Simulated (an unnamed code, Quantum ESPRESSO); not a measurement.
# Tuning the work function of Ir(111), part 4 of 7

Wanted: work-function changes of Ir(111) along a row of adsorbates.

Quantum ESPRESSO 7.5; plane-wave DFT, LDA, GBRV ultrasoft pseudopotentials; geometry by the unnamed code with PAW datasets.

So far. Step 4 (Projections on atomic orbitals, clean face): The atomic orbitals miss 0.1 % of the occupied states; for empty states the projections can miss much more. Step 5 (Geometry from the unnamed code, Ag overlayer): The relaxation lowers the energy by 3 meV an atom. Held were the atoms numbered 1, 2 and 3; the forces quoted are those on the free ones.

**6. SCF with pw.x, Ag overlayer**

Level of this step: plane-wave DFT, LDA, GBRV ultrasoft pseudopotentials (Quantum ESPRESSO 7.5).

File Ag.esm.in:

```
&control
  prefix = 'Ag.esm'
  outdir = './out'
  pseudo_dir = './pseudo'
  calculation = 'scf'
  tprnfor = .true.
/
&system
  ibrav = 0
  nat = 6
  ntyp = 2
  ecutwfc = 40
  ecutrho = 200
  occupations = 'smearing'
  smearing = 'mv'
  degauss = 0.02
  assume_isolated = 'esm'
  esm_bc = 'bc1'
/
&electrons
  conv_thr = 1e-07
  mixing_beta = 0.4
  electron_maxstep = 120
  mixing_mode = 'local-TF'
/
ATOMIC_SPECIES
  Ir  192.2170  ir_lda_v1.2.uspp.F.UPF
  Ag  107.8682  ag_lda_v1.4.uspp.F.UPF
CELL_PARAMETERS angstrom
  2.71529003979442 0.00000000000000 0.00000000000000
  1.35764501989721 2.35151015310483 0.00000000000000
  0.00000000000000 0.00000000000000 27.86810013480000
ATOMIC_POSITIONS crystal
  Ir  0.666666666667 0.666666666667 -0.203912051709
  Ir  0.000000000000 0.000000000000 -0.124357829409
  Ir  0.333333333333 0.333333333333 -0.044803607009
  Ir  0.666666666667 0.666666666667 0.035947753446
  Ir  0.000000000000 -0.000000000000 0.115017629573
  Ag  0.333333333333 0.333333333333 0.203912051709
K_POINTS automatic
  12 12 1 0 0 0
```

Launch:

```bash
$ OMP_NUM_THREADS=1 mpirun -n 4 pw.x -nk 4 -in Ag.esm.in > Ag.esm.out
```

The log of the run:

```text
[banner, memory and clock lines left out]
Program PWSCF v.7.5 starts

          URL

     Message from routine setup:
     using ibrav=0 with symmetry is DISCOURAGED, use correct ibrav instead

     G-vector sticks info

     bravais-lattice index     =            0
     lattice parameter (alat)  =       5.1312  a.u.
     unit-cell volume          =    1200.7900 (a.u.)^3
     number of atoms/cell      =            6
     number of atomic types    =            2
     number of electrons       =        94.00
     number of Kohn-Sham states=           56
     kinetic-energy cutoff     =      40.0000  Ry
     charge density cutoff     =     200.0000  Ry
     scf convergence threshold =      1.0E-07
     mixing beta               =       0.4000
     number of iterations used =            8  local-TF  mixing
     Exchange-correlation=  SLA  PZ   NOGX NOGC
                           (   1   1   0   0   0   0   0)

     Effective Screening Medium Method
     Boundary Conditions: Vacuum-Slab-Vacuum
     total charge in unit cell        =   0.0000
     grid points for fit at edges     =        4

     celldm(1)=   5.131155  celldm(2)=   0.000000  celldm(3)=   0.000000
     celldm(4)=   0.000000  celldm(5)=   0.000000  celldm(6)=   0.000000

     crystal axes: (cart. coord. in units of alat)
               a(1) = (   1.000000   0.000000   0.000000 )
               a(2) = (   0.500000   0.866025   0.000000 )
               a(3) = (   0.000000   0.000000  10.263397 )

     reciprocal axes: (cart. coord. in units 2 pi/alat)
               b(1) = (  1.000000 -0.577350  0.000000 )
               b(2) = (  0.000000  1.154701  0.000000 )
               b(3) = (  0.000000  0.000000  0.097434 )

     PseudoPot. # 1 for Ir read from file:
     ./pseudo/ir_lda_v1.2.uspp.F.UPF
     Pseudo is Ultrasoft + core correction, Zval = 15.0
     Generated by new atomic code, or converted to UPF format
     Using radial grid of  983 points,  7 beta functions with:
                l(1) =   0
                l(2) =   0
                l(3) =   1
                l(4) =   1
                l(5) =   1
                l(6) =   2
                l(7) =   2
     Q(r) pseudized with  8 coefficients,  rinner =    1.400   1.400   1.400
                                                       1.400   1.400

     PseudoPot. # 2 for Ag read from file:
     ./pseudo/ag_lda_v1.4.uspp.F.UPF
     Pseudo is Ultrasoft + core correction, Zval = 19.0
     Generated by new atomic code, or converted to UPF format
     Using radial grid of  887 points,  6 beta functions with:
                l(1) =   0
                l(2) =   0
                l(3) =   1
                l(4) =   1
                l(5) =   2
                l(6) =   2
     Q(r) pseudized with  6 coefficients,  rinner =    1.300   1.300   1.300
                                                       1.300   1.300

     atomic species   valence    mass     pseudopotential
     Ir               15.00   192.21700     Ir( 1.00)
     Ag               19.00   107.86820     Ag( 1.00)

      6 Sym. Ops. (no inversion) found

   Cartesian axes

     site n.     atom                  positions (alat units)
         1        Ir     tau(   1) = (   1.0000000   0.5773503  -2.0928304  )
         2        Ir     tau(   2) = (   0.0000000   0.0000000  -1.2763338  )
         3        Ir     tau(   3) = (   0.5000000   0.2886751  -0.4598372  )
         4        Ir     tau(   4) = (   1.0000000   0.5773503   0.3689461  )
         5        Ir     tau(   5) = (   0.0000000   0.0000000   1.1804716  )
         6        Ag     tau(   6) = (   0.5000000   0.2886751   2.0928304  )

     number of k points=    19  Marzari-Vanderbilt smearing, width (Ry)=  0.0200
                       cart. coord. in units 2pi/alat
        k(    1) = (   0.0000000   0.0000000   0.0000000), wk =   0.0138889
        k(    2) = (   0.0000000   0.0962250   0.0000000), wk =   0.0833333
        k(    3) = (   0.0000000   0.1924501   0.0000000), wk =   0.0833333
        k(    4) = (   0.0000000   0.2886751   0.0000000), wk =   0.0833333
        k(    5) = (   0.0000000   0.3849002   0.0000000), wk =   0.0833333
        k(    6) = (   0.0000000   0.4811252   0.0000000), wk =   0.0833333
        k(    7) = (   0.0000000  -0.5773503   0.0000000), wk =   0.0416667
        k(    8) = (   0.0833333   0.1443376   0.0000000), wk =   0.0833333
        k(    9) = (   0.0833333   0.2405626   0.0000000), wk =   0.1666667
        k(   10) = (   0.0833333   0.3367877   0.0000000), wk =   0.1666667
        k(   11) = (   0.0833333   0.4330127   0.0000000), wk =   0.1666667
        k(   12) = (   0.0833333  -0.6254628   0.0000000), wk =   0.1666667
        k(   13) = (   0.1666667   0.2886751   0.0000000), wk =   0.0833333
        k(   14) = (   0.1666667   0.3849002   0.0000000), wk =   0.1666667
        k(   15) = (   0.1666667  -0.6735753   0.0000000), wk =   0.1666667
        k(   16) = (   0.1666667  -0.5773503   0.0000000), wk =   0.0833333
        k(   17) = (   0.2500000  -0.7216878   0.0000000), wk =   0.0833333
        k(   18) = (   0.2500000  -0.6254628   0.0000000), wk =   0.1666667
        k(   19) = (   0.3333333  -0.5773503   0.0000000), wk =   0.0277778

     Dense  grid:    57507 G-vectors     FFT dimensions: (  24,  24, 240)

     Smooth grid:    41127 G-vectors     FFT dimensions: (  24,  24, 216)

     Initial potential from superposition of free atoms

     starting charge      90.9998, renormalised to      94.0000

     negative rho (up, down):  1.848E+00 0.000E+00
     Starting wfcs are   73 randomized atomic wfcs

     Self-consistent Calculation

     iteration #  1     ecut=    40.00 Ry     beta= 0.40
     Davidson diagonalization with overlap
     c_bands:  3 eigenvalues not converged
     c_bands:  4 eigenvalues not converged
     c_bands:  4 eigenvalues not converged
     c_bands:  3 eigenvalues not converged
     ethr =  1.00E-02,  avg # of iterations = 13.4

     negative rho (up, down):  1.860E+00 0.000E+00

     total energy              =   -1171.60219222 Ry
     estimated scf accuracy    <    1007.02931027 Ry

     iteration #  2     ecut=    40.00 Ry     beta= 0.40
     Davidson diagonalization with overlap
     c_bands:  1 eigenvalues not converged
     ethr =  1.00E-02,  avg # of iterations = 29.5

     negative rho (up, down):  1.758E+00 0.000E+00

     total energy              =   -1150.64021772 Ry
     estimated scf accuracy    <    1142.44073422 Ry

     iteration #  3     ecut=    40.00 Ry     beta= 0.40
     Davidson diagonalization with overlap
[...]
-54.5899 -54.5491 -54.5125 -14.4826 -13.6801 -12.6356 -12.0760 -11.8022
   -11.2983 -10.9326 -10.6266 -10.5233 -10.3966 -10.3278  -9.9952  -9.7609
    -9.6186  -9.2784  -9.1390  -9.0692  -8.9380  -8.8684  -8.6695  -8.4591
    -8.0263  -7.9150  -7.7199  -7.5407  -7.3728  -7.0328  -6.8677  -6.5824
    -6.2027  -5.8854  -5.6548  -5.1068  -4.9616  -3.9714  -2.4882  -1.0424

          k = 0.0833 0.3368 0.0000 (  5140 PWs)   bands (ev):

   -97.1095 -60.7406 -60.6240 -60.5983 -55.4437 -55.3815 -55.3387 -55.3216
   -55.1441 -55.0798 -55.0662 -55.0139 -54.9340 -54.8818 -54.8085 -54.6382
   -54.6304 -54.5549 -54.5403 -13.5138 -12.9474 -12.3573 -11.9497 -11.5906
   -11.4708 -11.2733 -10.9734 -10.6681 -10.3044 -10.1445  -9.9985  -9.7943
    -9.4759  -9.1917  -9.0609  -8.9910  -8.8234  -8.7348  -8.4390  -8.3391
    -7.8433  -7.5725  -7.2723  -6.9841  -6.5935  -6.3612  -5.9302  -5.7560
    -5.5689  -5.3792  -5.2679  -4.9077  -4.5439  -3.1497  -1.4675   0.2110

          k = 0.0833 0.4330 0.0000 (  5165 PWs)   bands (ev):

   -97.1032 -60.7938 -60.6404 -60.5913 -55.5230 -55.4722 -55.4422 -55.3059
   -55.1885 -55.1212 -55.1123 -55.0441 -54.9802 -54.9611 -54.9097 -54.6682
   -54.6322 -54.5906 -54.5337 -13.0773 -12.7128 -12.4664 -12.2005 -12.0066
   -11.6883 -11.5594 -11.3947 -10.8644 -10.4234  -9.9280  -9.6067  -9.3634
    -9.2379  -9.0959  -8.9906  -8.8153  -8.6126  -8.1473  -7.9017  -7.4931
    -7.3068  -6.9676  -6.4510  -6.1037  -5.9932  -5.6835  -5.1619  -5.0798
    -4.6492  -4.5524  -4.2566  -4.1577  -3.6753  -2.1686  -0.4458   1.2756

          k = 0.0833-0.6255 0.0000 (  5147 PWs)   bands (ev):

   -97.0996 -60.8241 -60.6498 -60.5872 -55.5890 -55.5388 -55.4957 -55.2780
   -55.2158 -55.1444 -55.1378 -55.0658 -55.0213 -54.9842 -54.9586 -54.6886
   -54.6300 -54.6113 -54.5298 -13.0528 -12.9050 -12.4686 -12.4019 -12.1994
   -11.7901 -11.7281 -11.6455 -10.9787 -10.4979  -9.9798  -9.5385  -9.3769
    -9.2962  -9.0051  -8.8707  -8.3452  -8.1424  -8.0627  -7.5588  -6.7980
    -6.5887  -6.1510  -5.9113  -5.3439  -5.1518  -5.0550  -4.8451  -4.6378
    -4.2892  -3.6709  -3.0758  -2.5954  -2.3763  -1.4547  -0.3239   0.4929

          k = 0.1667 0.2887 0.0000 (  5123 PWs)   bands (ev):

   -97.1104 -60.7257 -60.6281 -60.5994 -55.4348 -55.3553 -55.3187 -55.3030
   -55.1387 -55.0913 -55.0585 -55.0091 -54.9462 -54.8519 -54.7772 -54.6449
   -54.6340 -54.5652 -54.5409 -13.5166 -12.9124 -12.1167 -11.4515 -11.2987
   -11.0895 -10.9753 -10.9107 -10.7520 -10.5910 -10.5101 -10.1630 -10.0938
    -9.9410  -9.6005  -9.3932  -9.1734  -9.1179  -8.6795  -8.3949  -8.2465
    -8.0585  -7.8331  -7.2416  -7.1491  -6.7535  -6.5402  -5.8190  -5.7310
    -5.6638  -5.3789  -5.2939  -5.0170  -4.5396  -3.1610  -1.5253   0.1705

          k = 0.1667 0.3849 0.0000 (  5131 PWs)   bands (ev):

   -97.1042 -60.7699 -60.6535 -60.5924 -55.4711 -55.4148 -55.4000 -55.3276
   -55.1753 -55.1529 -55.1257 -55.0357 -54.9948 -54.9340 -54.8658 -54.6991
   -54.6315 -54.6214 -54.5338 -12.6966 -12.3762 -12.0629 -11.7112 -11.4771
   -11.2866 -11.0677 -10.9026 -10.6727 -10.4503 -10.2510 -10.0845  -9.8819
    -9.7533  -9.5552  -9.3645  -9.2227  -8.8832  -8.6387  -8.4530  -8.1043
    -7.7676  -7.2958  -7.1790  -6.7073  -6.3597  -6.2089  -5.2167  -4.9754
    -4.6533  -4.4762  -4.0778  -4.0022  -3.4458  -2.0495  -0.4062   1.3966

          k = 0.1667-0.6736 0.0000 (  5148 PWs)   bands (ev):

   -97.0996 -60.8012 -60.6731 -60.5872 -55.5347 -55.4853 -55.4502 -55.2936
   -55.2034 -55.1918 -55.1810 -55.0556 -55.0364 -54.9832 -54.9240 -54.7411
   -54.6640 -54.6284 -54.5287 -12.5371 -12.4475 -11.9431 -11.8742 -11.7463
   -11.3894 -11.2737 -11.1075 -10.7937 -10.5426 -10.1240  -9.9386  -9.6083
    -9.5430  -9.1777  -9.1099  -8.8667  -8.7851  -8.3727  -7.9744  -7.6044
    -7.4449  -7.1124  -6.4041  -6.2092  -6.0736  -5.7410  -4.9365  -4.7219
    -4.3045  -3.3568  -2.7029  -2.3950  -1.7154  -0.5092   0.9173   1.2746

          k = 0.1667-0.5774 0.0000 (  5127 PWs)   bands (ev):

   -97.0980 -60.8123 -60.6804 -60.5853 -55.5602 -55.5117 -55.4679 -55.2772
   -55.2199 -55.2079 -55.1969 -55.0631 -55.0511 -55.0000 -54.9439 -54.7566
   -54.6797 -54.6273 -54.5268 -12.5572 -12.5384 -11.9828 -11.9131 -11.8218
   -11.4109 -11.3431 -11.1682 -10.8055 -10.6153 -10.2720  -9.7060  -9.6712
    -9.5029  -9.0667  -8.9238  -8.8181  -8.6235  -8.1598  -8.0395  -7.1718
    -6.9990  -6.9651  -6.2093  -5.7419  -5.5214  -5.3923  -5.0213  -4.8415
    -4.4779  -2.2755  -1.5871  -1.1886  -0.8784  -0.4736  -0.0846   0.7101

          k = 0.2500-0.7217 0.0000 (  5131 PWs)   bands (ev):

   -97.0996 -60.7856 -60.6887 -60.5872 -55.4964 -55.4513 -55.4184 -55.3193
   -55.2323 -55.2209 -55.1593 -55.0874 -55.0318 -54.9632 -54.8968 -54.7758
   -54.6989 -54.6277 -54.5282 -12.1439 -12.0909 -11.7220 -11.6284 -11.2746
   -11.0653 -10.9024 -10.7653 -10.6417 -10.4525 -10.2704 -10.1533  -9.9155
    -9.7833  -9.6808  -9.4587  -9.3287  -8.6409  -8.5446  -8.3841  -8.0506
    -7.7490  -7.3390  -7.0040  -6.6004  -6.4666  -5.8227  -4.9169  -4.6334
    -4.3189  -3.3088  -2.5768  -2.2645  -1.4791  -0.2522   1.1518   2.2355

          k = 0.2500-0.6255 0.0000 (  5126 PWs)   bands (ev):

   -97.0970 -60.7882 -60.7154 -60.5843 -55.5022 -55.4596 -55.4190 -55.3284
   -55.2902 -55.2634 -55.1688 -55.1138 -55.0517 -54.9717 -54.9038 -54.8309
   -54.7558 -54.6255 -54.5249 -12.1072 -11.9355 -11.5487 -11.4248 -11.2296
   -11.0937 -10.8585 -10.7550 -10.6587 -10.5787 -10.3087 -10.1058  -9.8938
    -9.7091  -9.5717  -9.3318  -9.0941  -8.6321  -8.4508  -8.0828  -7.8149
    -7.7146  -7.2310  -6.8153  -6.5302  -5.8962  -5.5363  -5.0663  -4.9018
    -4.6201  -1.7239  -1.2065  -0.4950   0.0802   0.5466   0.8887   1.2411

          k = 0.3333-0.5774 0.0000 (  5085 PWs)   bands (ev):

   -97.0960 -60.7573 -60.7569 -60.5830 -55.4460 -55.4158 -55.4151 -55.3761
   -55.3306 -55.3213 -55.1548 -55.1324 -55.0629 -54.9366 -54.8961 -54.8584
   -54.8289 -54.6245 -54.5235 -11.6881 -11.6396 -11.6218 -11.1087 -11.1064
   -11.0660 -10.7766 -10.7672 -10.6004 -10.4499 -10.0497 -10.0273 -10.0053
    -9.9921  -9.6312  -9.3815  -9.3348  -8.5217  -8.4806  -8.2456  -8.0260
    -7.3725  -7.2991  -7.0222  -6.7832  -5.6002  -5.5827  -5.1596  -5.0934
    -5.0760  -0.4587  -0.2747  -0.0614   0.0915   0.3951   0.9478   1.2144

     the Fermi energy is    -5.5868 ev

!    total energy              =   -1204.97335935 Ry
     estimated scf accuracy    <       0.00000002 Ry
     smearing contrib. (-TS)   =       0.00063980 Ry
     internal energy E=F+TS    =   -1204.97399915 Ry

     The total energy is F=E-TS. E is the sum of the following terms:
     one-electron contribution =   42023.87723974 Ry
     hartree contribution      =  -21030.24581325 Ry
     xc contribution           =    -279.73334186 Ry
     ewald contribution        =  -21918.87208377 Ry

     convergence has been achieved in  86 iterations

     negative rho (up, down):  1.555E+00 0.000E+00

     Forces acting on atoms (cartesian axes, Ry/au):

     atom    1 type  1   force =     0.00000000    0.00000000    0.03204312
     atom    2 type  1   force =     0.00000000    0.00000000   -0.01072888
     atom    3 type  1   force =     0.00000000    0.00000000    0.00455645
     atom    4 type  1   force =     0.00000000    0.00000000    0.00147017
     atom    5 type  1   force =     0.00000000    0.00000000   -0.00824542
     atom    6 type  2   force =     0.00000000    0.00000000   -0.01944622

     Total force =     0.040136     Total SCF correction =     0.000658

     XML data file, charge density, pseudopotentials, collected wavefunctions

Note: The following floating-point exceptions are signalling: IEEE_DIVIDE_BY_ZERO IEEE_UNDERFLOW_FLAG
Note: The following floating-point exceptions are signalling: IEEE_DIVIDE_BY_ZERO IEEE_UNDERFLOW_FLAG
Note: The following floating-point exceptions are signalling: IEEE_DIVIDE_BY_ZERO IEEE_UNDERFLOW_FLAG
Note: The following floating-point exceptions are signalling: IEEE_DIVIDE_BY_ZERO IEEE_UNDERFLOW_FLAG
```

Read from the output:

```
free energy                                                    : -16394.4977 eV
Fermi energy                                                   : -5.587 eV
vacuum line at the lower end of the cell, over the Fermi level : 5.888 eV
vacuum line at the upper end of the cell, over the Fermi level : 5.286 eV
```

The potential energy, planar mean oscillates, so the rows of the table below give means over windows of 2.26 Å about each position, cut where the curve ends. Its maxima inside the range that stand out by 2 % of the span (Å: eV): -4.6: -1.33, -2.3: -1.53, -0.1: -1.20, 2.1: -1.49, 4.5: 1.31. Its minima: -5.7: -26.4, -3.5: -26.8, -1.3: -26.7, 1.1: -26.8, 3.2: -26.4, 5.7: -25.9.

Electrostatic potential energy of an electron; zero at the Fermi level. The potential energy, planar mean by z; means over each step:

| z (Å) | potential energy, planar mean (eV) |
| --- | --- |
| -12.80 | 5.89 |
| -10.54 | 5.89 |
| -8.28 | 5.65 |
| -6.02 | -11.9 |
| -3.76 | -13.6 |
| -1.50 | -13.6 |
| 0.76 | -13.6 |
| 3.02 | -13.2 |
| 5.28 | -10.2 |
| 7.54 | 3.86 |
| 9.80 | 5.28 |
| 12.06 | 5.29 |

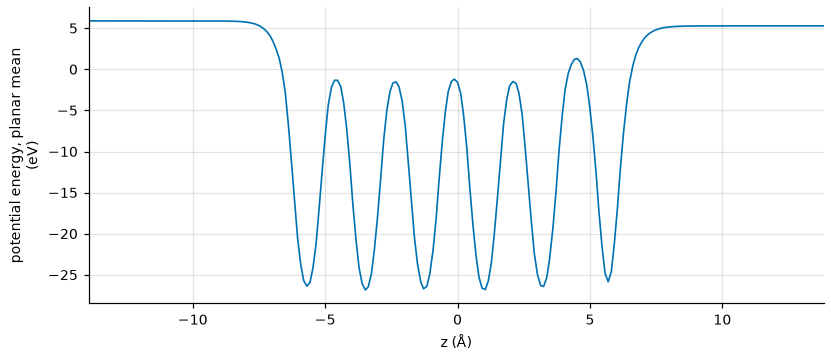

Potential energy, planar mean against z.

The covered face stands at 5.29 eV against 5.90 eV when clean.

Inside the slab this potential holds the local part of the pseudopotentials, which can be repulsive at the nuclei; only its value in the vacuum has a meaning of its own.

(Continued in part 5 of 7.)

[Logs are printed without paths, hosts, clocks, repeated set-up lines and the standing remarks that a program may print on its own settings, such as how far it seeks lower states.]

[Hosts, paths, dates, database ids (printed as entryN), source tags and the programs' standing remarks are cut or masked in the printed files.]

[Maps of the electrostatic potential energy from the unnamed code leave out the sawtooth potential of an applied field or a dipole correction, so their vacuum need not be flat; planar profiles and work functions include it.]
